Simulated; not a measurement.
H$_{3}$NSi···NH$_{3}$

Input file:

```
crystal:
  periodic: [false, false, false]
  atoms:
    - { symbol: Si, position_ang: [0.0, 0.0, 0.0] }
    - { symbol: H, position_ang: [0.8198, 0.0, 1.4434] }
    - { symbol: "N", position_ang: [1.9526, 0.0, 0.5176] }
    - { symbol: H, position_ang: [2.4509, -0.918, 0.3369] }
    - { symbol: H, position_ang: [2.4539, 0.918, 0.3453] }
    - { symbol: H, position_ang: [-0.6877, 1.1914, -0.4862] }
    - { symbol: "N", position_ang: [-0.8572, -1.4851, -0.6061] }
    - { symbol: H, position_ang: [-1.3922, -2.1014, 0.0704] }
    - { symbol: H, position_ang: [-0.8219, -1.7344, -1.6357] }
basis:
  gaussian: { orbitals: "6-31G*" }
hamiltonian:
  xc: pbe
relax:
  f_tol: 0.15
  max_steps: 25
  restrain:
    - { distance: [1, 2], at: 1.06, k: 30.0 }
    - { distance: [0, 1], at: 2.66, k: 30.0 }
    - { distance: [0, 2], at: 3.02, k: 30.0 }
output:
  orbitals: {}
```

Command:

```sh
dft run input.yaml --threads 1 --pin off --max-ram 2048MiB --backend cpu --events-out ev --progress --plain --runs-dir out
```

The fields are those of the run's last geometry, not of the input's.

Not at a stationary point (largest force 0.6 eV/Å).

Computed with RKS PBE/6-31G*.

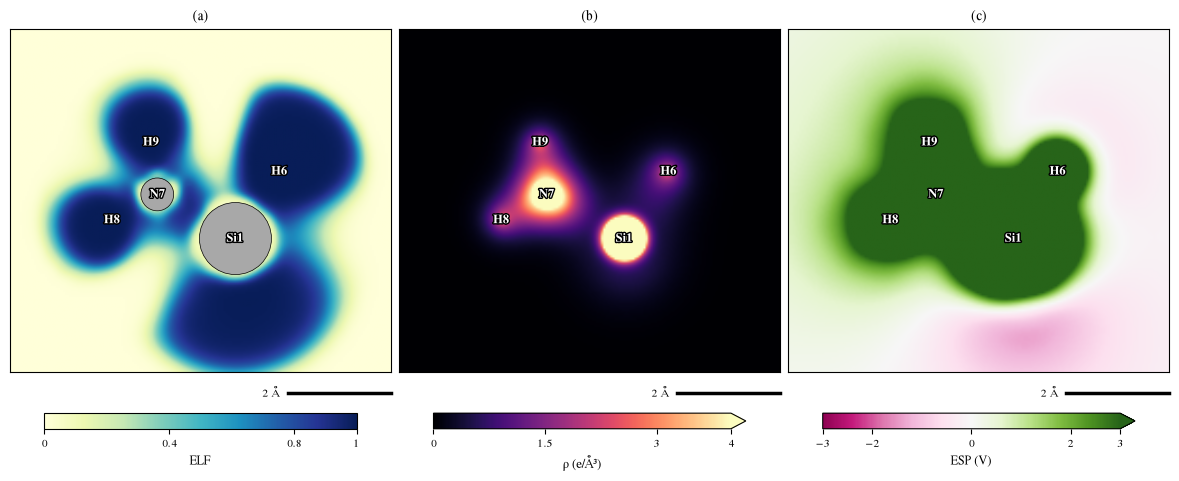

Figure 1. (a) ELF; (b) total electron density; (c) electrostatic potential on the plane of atoms Si1, N7 and H9. Grey discs cover the atomic cores in the ELF map.

What do the fields say about this system?

Atoms in the plane: Si, H and N. Si–N (1.74 Å): the density is about 1 e/Å³ at the midpoint; the ELF peaks at about 0.90 between the atoms (a polar covalent bond). N–H (1.02 Å): ρ is about 2.7 e/Å³ halfway; the ELF climbs to about 1 towards the hydrogen, as it does in any bond to H; a covalent bond by its length. Si–H (1.55 Å): ρ is about 0.71 e/Å³ halfway; the ELF climbs to about 1 towards the hydrogen. The ELF also peaks beside Si1, away from the bonds: lone-pair regions. Outside the dense part of the complex the potential is most negative (−1.4 V) near Si1.

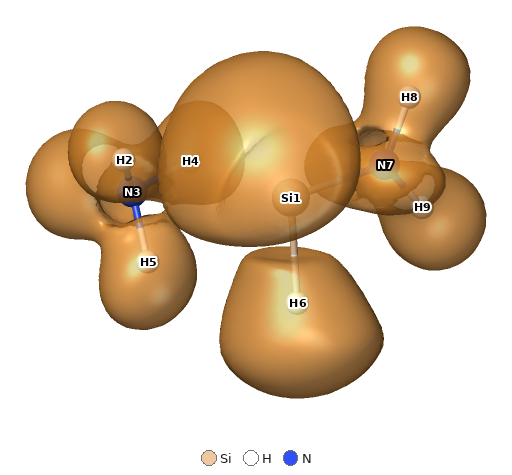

Figure 2. Isosurface of the electron localisation function at 0.75 (orange), seen at a tilt. Core shells and regions of very low density are left out.

Describe the localisation domains.

The ELF exceeds this value in one region around a hydrogen nucleus, one lobe on Si, pointing away from the bonds (lone pairs) and two joined regions spread over several atoms (H, N), in which their bonds and any lone pairs are merged.


Si1···N3 (3.02 Å): the ELF is about 0.15 at the midpoint.

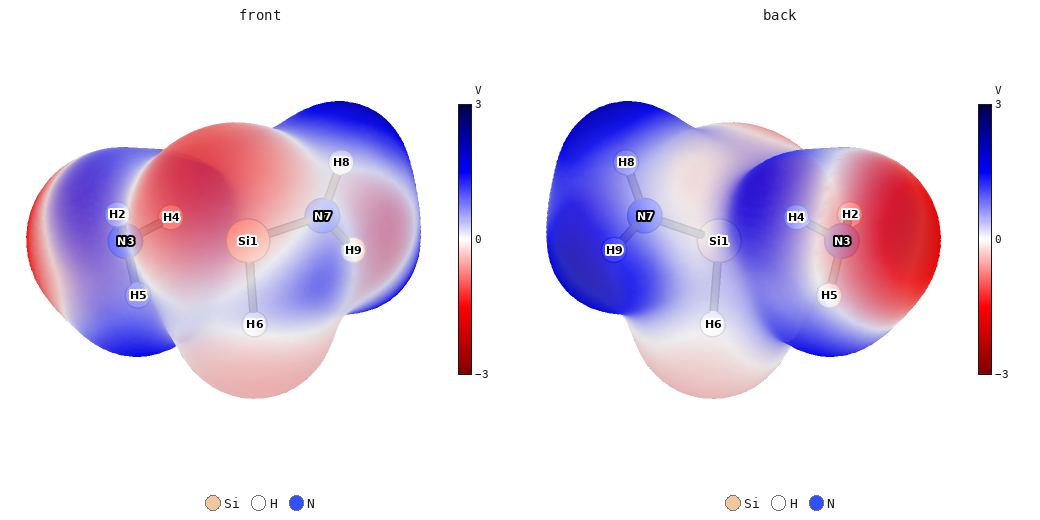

Figure 3. The electrostatic potential painted on the density surface at 0.002 e/bohr³, seen from the front and from behind; the colour scale runs from red (negative) to blue (positive).

Which sites attract a positive test charge, and which a negative one?

A positive charge is drawn to the negative regions and a negative charge to the positive ones. The most negative region (about −1.8 V) lies over N3, the most positive (about +2.0 V) over H8 and H9. N3 is a likely acceptor of a hydrogen bond.

Time and hardware: the PBE/6-31G* relaxation behind this (9 atoms in its input) needed 23 s (wall time) on one thread of Arm Neoverse V2, with a peak memory of 0.11 GiB. The host was shared, so the time is rough. The program was a development build.
